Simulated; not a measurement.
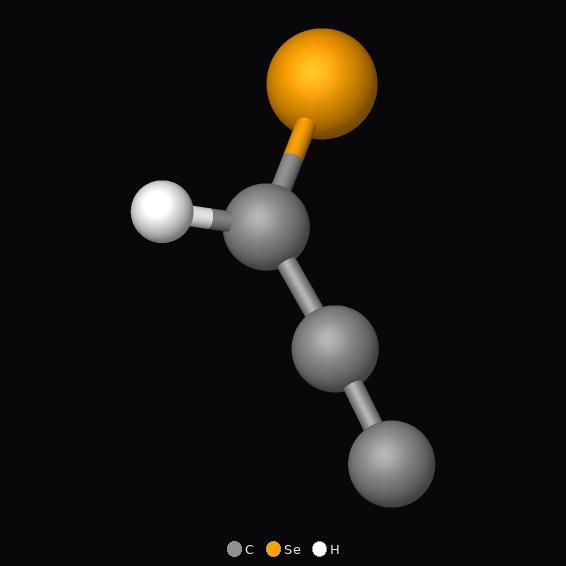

Ball-and-stick drawing of a structure. Every bond is drawn as one stick, whatever its order.

Charge −1, singlet. The computed structure is the end point of a PBE-D4/def2-SVPD optimisation. No frequency run is at hand to confirm it as a minimum.

> Count the atoms of each element.

C₃HSe⁻, 5 atoms: 3 carbon, 1 hydrogen and 1 selenium.

> What is the point group of this geometry?

Cs.

A run of the calculation behind this (5 atoms in its input) needed 43 s on 2 threads of Intel Xeon Platinum 8259CL. The host was shared with other jobs. The program was a development build.
